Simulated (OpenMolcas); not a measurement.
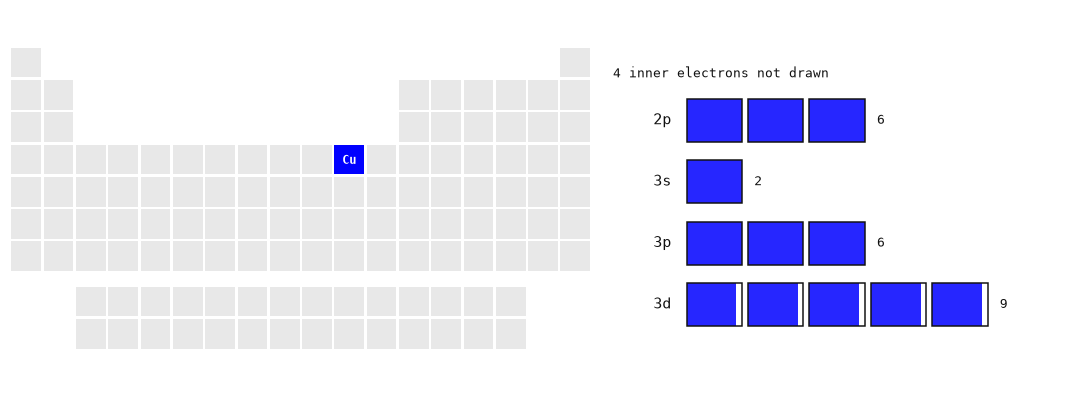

**Figure 1.** Left, the place of copper in the periodic table; right, the outer shells of the leading configuration of the lowest level: a box for each of the 2l + 1 orbitals, shaded by the share of the shell that is filled, with the electron count at the right.

Run report: Cu²⁺ complex, multiconfigurational calculation

System: Cu²⁺ with 6 ligands (F; octahedron, 2.031 Å), embedded in LiF by model potentials and point charges, whose field is part of the energies.
Method: state-averaged SS-CASPT2, IPEA shift 0.25, imaginary shift 0.2 hartree, closed shells 3s 3p of the metal and the valence shells of the ligands correlated, active space 9 electrons in the shell 3d, basis ANO-RCC-VTZP on the metal and ANO-RCC-VDZP on the ligands, DKH2 scalar Hamiltonian, spin-orbit coupling by RASSI with atomic mean-field integrals (OpenMolcas).

**Input file**
```
&GATEWAY
Basis set
Cu.ANO-RCC-VTZP.
Cu1 0.0 0.0 0.0 Angstrom
End of basis
Basis set
F.ANO-RCC-VDZP.
L1 2.031000 0.000000 0.000000 Angstrom
L2 0.000000 2.031000 0.000000 Angstrom
L3 0.000000 0.000000 2.031000 Angstrom
End of basis
Basis set
Li.EMB-AIMP.Seijo.0s.0s.ECP.LiF.
PseudoCharge
* 67 symmetry-unique lattice sites within 7.6 angstrom
End of basis
Basis set
F.EMB-AIMP.Seijo.0s.0s.ECP.LiF.
PseudoCharge
* 55 symmetry-unique lattice sites within 7.6 angstrom
End of basis
Symmetry
XYZ
AngMom=0.0 0.0 0.0
AMFI
RICD
XField
973 Angstrom 0
* Evjen-weighted lattice charges
&SEWARD
&RASSCF
FileOrb=start.orb
Symmetry=1
Spin=2
nActEl=9 0 0
Inactive=18 21
Ras2=5 0
CIRoot=5 5 1
SDav=5
CIMx=300
Iter=150 100
PrWF=0.3
OrbListing=Nothing
MaxOrb=0
LevShft=1.0
>>> COPY $Project.JobIph JOB001
&RASSI
NrOfJobIphs=1 5
1 2 3 4 5
IphNames
JOB001
EJob
SpinOrbit
DIPRint=1.0
SOCoupling=1000.0
Subsets=2
Property=9
'ANGMOM' 1 'ANGMOM' 2 'ANGMOM' 3 'MLTPL  1' 1 'MLTPL  1' 2 'MLTPL  1' 3
'AMFI' 1 'AMFI' 2 'AMFI' 3
SOProperty=3
'ANGMOM' 1 'ANGMOM' 2 'ANGMOM' 3
>>> COPY JOB001 $Project.JobIph
&CASPT2
Multistate=5 1 2 3 4 5
NoMult
Frozen=5 6
IPEA=0.25
Imaginary=0.2
MaxIter=60
WThr=0.0 0.3 0.05
PrWF=0.5
NoMix
```

The file start.orb holds starting orbitals from an earlier step. A driver script formed the levels outside the program, from RASSI's spin-orbit matrix and the CASPT2 energies (for multi-state variants, the effective Hamiltonian), averaged over the components of each term or state. The log and the time are those of the CASPT2 step.

Launched with:
```bash
OMP_NUM_THREADS=1 MOLCAS_MEM=2457 MOLCAS_PROJECT=a pymolcas a.inp > a.log  # once for each step of the input, in one work folder
```

**The program's output (extracts)**
```
--- CASPT2 ---
Orbital specifications:
      -----------------------

      Symmetry species                           1   2
                                                ag  au
      Frozen orbitals                            5   6
      Inactive orbitals                         13  15
      Active orbitals                            5   0
      Secondary orbitals                        49  50
      Deleted orbitals                           0   0
      Number of basis functions                 72  71
Type of calculation                        SS-CASPT2
      Fock operator                              state-specific
      IPEA shift                                 0.25
      Real shift                                 0.00
      Imaginary shift                            0.20
      The input orbitals will be transformed to quasi-canonical
Reference energy:       -2253.3264697287
      E2 (Non-variational):      -1.9577093159
      Shift correction:          -0.0033421697
      E2 (Variational):          -1.9610514855
      Total energy:           -2255.2875212142
      Residual norm:              0.0000001050
      Reference weight:           0.74082
      Contributions to the CASPT2 correlation energy
      Active & Virtual Only:         -0.3500773261
      One Inactive Excited:          -0.3457940732
      Two Inactive Excited:          -1.2618379166
Reference energy:       -2253.3264697286
      E2 (Non-variational):      -1.9577069693
      Shift correction:          -0.0033421545
      E2 (Variational):          -1.9610491238
      Total energy:           -2255.2875188524
      Residual norm:              0.0000001056
      Reference weight:           0.74082
      Contributions to the CASPT2 correlation energy
      Active & Virtual Only:         -0.3500749292
      One Inactive Excited:          -0.3457943649
      Two Inactive Excited:          -1.2618376752
::    CASPT2 Root  1     Total energy:  -2255.28752121
::    CASPT2 Root  2     Total energy:  -2255.28751885
::    CASPT2 Root  3     Total energy:  -2255.24744045
::    CASPT2 Root  4     Total energy:  -2255.24744045
::    CASPT2 Root  5     Total energy:  -2255.24744045
```

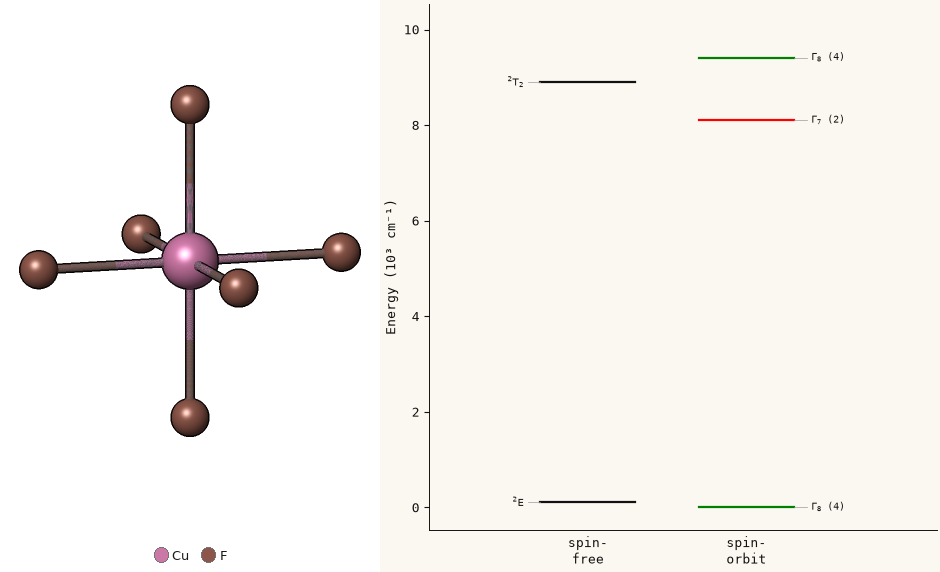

**Figure 2.** Cu²⁺ (3d⁹) as a dopant in LiF, a cluster with its 6 nearest F⁻ at 2.031 Å (octahedron) embedded in model potentials and point charges; the geometry was set, not optimised, and its levels. Labels give the representation in O, Td, D4 or D3 as the site allows (double group for half-integer spin) where it could be assigned and, in brackets, the degeneracy; spin-free states, where drawn, share the zero of the spin-orbit levels. The ground level is Γ₈, 4-fold degenerate, 100 % from states of spin multiplicity 2. The next level lies at 8,100 cm⁻¹ (Γ₇). The lowest spin-free state is ²E, from the free-ion D term; of the same spin there follows at 8,800 cm⁻¹ (²T₂) above it. A ligand-field fit to the spin-free states gives |10Dq| = 8,800 cm⁻¹.

**Results in brief**

```tsv
quantity	value
outcome	converged
energy of the lowest spin-free term	−2255.28752 hartree
energy of the lowest spin-orbit level	−2255.28800 hartree
CASPT2 correlation energy	−1.9611 hartree
largest spread among components of a term	0.5 cm⁻¹
lowest reference weight	0.741
hardware	1 thread of Arm Neoverse V1, 24 GiB of memory available, shared host
wall time	16 s
peak memory	0.2 GiB
```

**Remarks**

Caveats: orbital doublet at a regular site, Jahn-Teller distortion not allowed for; with a single d shell and no ligand orbitals active, the ligand field and the g values of a late 3d ion can be well off; the geometry is set by hand, with no relaxation.
